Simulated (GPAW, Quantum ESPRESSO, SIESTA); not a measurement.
# How stiff is zincblende InP? Volume scan at PBE

What equilibrium volume and bulk modulus does PBE give for zincblende InP, and do programs with other bases and potentials agree?

Numbers are calculated unless marked as measured.

**1. Set-up**

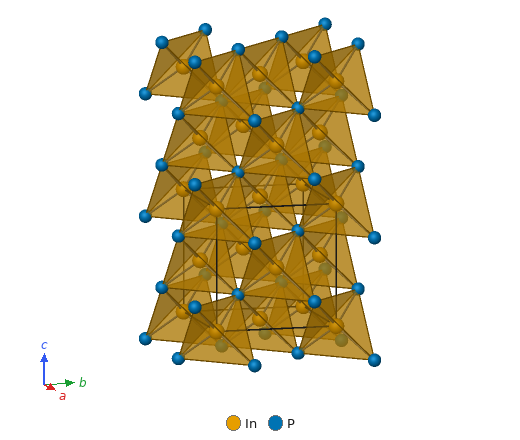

The structure nearest the reference's minimum (indium orange, phosphorus blue). 1×1×2 conventional cells are drawn. Some periodic images of atoms are drawn too.

The cell holds 2 atoms (1 In and 1 P). It starts from typed lattice constants, and its volume is changed by -8 to +8 %. Symmetry fixes shape and atoms, so all levels solve the scaled cells as they are.

**2. One input**

Quantum ESPRESSO 7.5: Kohn-Sham DFT, PBE, GBRV 1.5 ultrasoft pseudopotentials, plane waves. Its pw.in for the cell at +0 %:

```
&control
  calculation = 'scf'
  pseudo_dir = './pseudo'
  outdir = './tmp'
  disk_io = 'none'
  tprnfor = .true.
  tstress = .true.
/
&system
  ibrav = 0
  nat = 2
  ntyp = 2
  ecutwfc = 45
  ecutrho = 270
  occupations = 'smearing'
  smearing = 'fd'
  degauss = 0.000735
/
&electrons
  conv_thr = 1.0e-08
  electron_maxstep = 100
  mixing_beta = 0.7
  mixing_mode = 'plain'
  diagonalization = 'david'
/
ATOMIC_SPECIES
In 114.818 In.upf
P 30.974 P.upf
CELL_PARAMETERS angstrom
0.00000 2.98000 2.98000
2.98000 0.00000 2.98000
2.98000 2.98000 0.00000
ATOMIC_POSITIONS crystal
In 0.00000 0.00000 0.00000
P 0.25000 0.25000 0.25000
K_POINTS automatic
7 7 7 0 0 0
```

It took 6.8 s on 2 MPI ranks of Arm Neoverse V2, shared host; peak memory 0.19 GiB.

**3. The levels**

| level | basis or training data | k-meshes | runs with an energy | CPU time | peak memory (GiB) |
| --- | --- | --- | --- | --- | --- |
| QE, PBE (reference) | plane waves, GBRV 1.5 ultrasoft, 45/270 Ry | 7×7×7 | 9 of 9 | 2 min | 0.2 |
| GPAW plane waves, PBE | plane waves, PAW, 650 eV | 7×7×7 | 9 of 9 | – | – |
| SIESTA DZP, PBE | DZP orbitals, shift 0.01 Ry, mesh 400 Ry | 7×7×7 | 9 of 9 | – | – |

CPU times are sums over those runs, relaxations that stopped short among them, on a shared host, and rough.

**4. Energy and pressure**

Energy over each level's lowest row (meV an atom), then pressure (GPa):

```tsv
volume change (%)	volume (Å³/atom)	E, QE, PBE	E, GPAW plane waves, PBE	E, SIESTA DZP, PBE	P, QE, PBE	P, GPAW plane waves, PBE	P, SIESTA DZP, PBE
-8	24.346	35.40	33.17	31.87	5.34	5.72	5.64
-6	24.876	18.91	17.19	16.29	3.59	3.96	3.85
-4	25.405	7.88	6.72	6.18	2.03	2.38	2.28
-2	25.934	1.79	1.16	0.94	0.63	0.98	0.93
+0	26.464	0.00	0.00	0.00	-0.61	-0.28	-0.31
+2	26.993	2.25	2.75	2.87	-1.72	-1.39	-1.43
+4	27.522	7.92	8.99	9.18	-2.70	-2.39	-2.34
+6	28.052	16.77	18.33	18.35	-3.58	-3.27	-3.18
+8	28.581	28.33	30.40	30.16	-4.30	-4.03	-3.95
```

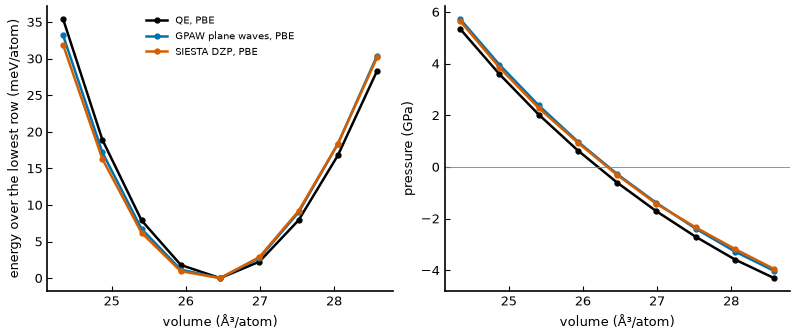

Energy and pressure against volume.

**5. Fits**

Third-order Birch–Murnaghan fits: the energy is a cubic in V^(−2/3), fitted to the energies of the rows that share one k-mesh, or through its derivative to the printed pressures. A tick marks the fit quoted below: that to energies where it misses by under 0.12 meV an atom, else that to pressures.

```
                level           fitted to  V0 (Å³/atom)  a (Å)  B0 (GPa)    B′    r.m.s. miss
              QE, PBE  energies, 9 rows ✓        26.423  5.957      59.6  4.62  0.02 meV/atom
              QE, PBE   pressures, 9 rows        26.194  5.940      61.3  4.82       0.01 GPa
GPAW plane waves, PBE  energies, 9 rows ✓        26.347  5.951      60.3  4.74  0.01 meV/atom
GPAW plane waves, PBE   pressures, 9 rows        26.340  5.951      60.2  4.80       0.01 GPa
      SIESTA DZP, PBE  energies, 9 rows ✓        26.319  5.949      59.1  5.15  0.02 meV/atom
      SIESTA DZP, PBE   pressures, 9 rows        26.321  5.949      59.1  5.15       0.02 GPa
```

Band gap on the mesh (highest filled to lowest empty Kohn-Sham level), in eV (a dash: partly filled levels, under 0.08 eV, or no levels listed in the output, here or in the reference, or no run):

```tsv
volume change (%)	QE, PBE	GPAW plane waves, PBE	SIESTA DZP, PBE
-8	0.867	0.889	1.109
-6	0.752	0.773	0.976
-4	0.639	0.659	0.847
-2	0.528	0.547	0.721
+0	0.419	0.437	0.598
+2	0.312	0.330	0.478
+4	0.207	0.224	0.360
+6	0.105	0.122	0.246
+8	-	-	-
```

**6. What came out**

From its energies, the reference gives V0 = 26.423 Å³ an atom (a = 5.957 Å), B0 = 60 GPa and B′ = 4.6. GPAW plane waves, PBE (energies) lies -0.28 % from it in volume and +1.2 % in bulk modulus. SIESTA DZP, PBE (energies) lies -0.39 % from it in volume and -0.8 % in bulk modulus. Pressures and energies put V0 over 0.3 % apart for QE, PBE (-0.9 %), so stress and energy aren't fully consistent there. The reference's gap on the mesh falls from 0.87 eV at -8 % to 0.10 eV at +6 %. At +8 % levels are partly filled under the smearing or nearly touch, so no gap is quoted. On the same cells the other programs' gaps lie +0.02 to +0.24 eV from it.

**Limits.** The nuclei are static, without zero-point or thermal motion. Spin–orbit coupling is left out. SIESTA's automatically made basis is far from complete, and its potentials were converted by us (checked for H, C, O, Si, Ge and Ca alone). The DFT runs use Fermi–Dirac occupations of width 0.01 eV, and energies are free energies. The mesh holds the band edges only if they lie on it, and semilocal functionals put gaps under measured ones.

[Logs are printed without paths, hosts, clocks, repeated set-up lines and the standing remarks that a program may print on its own settings, such as how far it seeks lower states.]

[Hosts, paths, dates, database ids (printed as entryN), source tags and the programs' standing remarks are cut or masked in the printed files.]
